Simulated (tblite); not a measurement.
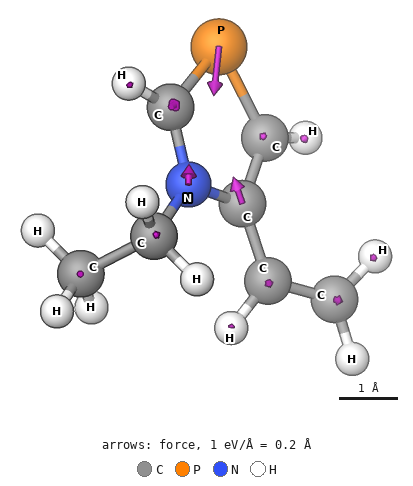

Starting geometry of C$_{7}$H$_{10}$NP with the computed forces as purple arrows. Style: ball-and-stick. Shown at a tilt.

Computed with GFN2-xTB geometry optimisation, gas phase in tblite 0.8.0. 

### What follows when this structure is relaxed?

It isn't relaxed: the largest force vector, on the P atom, is 4.72 eV/Å. The final displacements have little in common with the starting forces (cosine between the two patterns 0.11). Over 124 geometry steps the energy falls by 51.9 kJ/mol. An H atom moves most after the best rigid fit: 1.11 Å. By element the largest moves are H 1.11 Å, C 0.40 Å, N 0.16 Å, P 0.15 Å. Some distances before and after: C–P 1.832 → 1.717 Å, C–P 1.832 → 1.747 Å, C–N 1.383 → 1.351 Å, C–N 1.400 → 1.368 Å. Among the angles between lasting bonds that change: P–C–H 117.7° → 123.5°, C–P–C 82.3° → 87.8°, P–C–H 121.6° → 126.7°. Groups turn about C–C by about 40°.
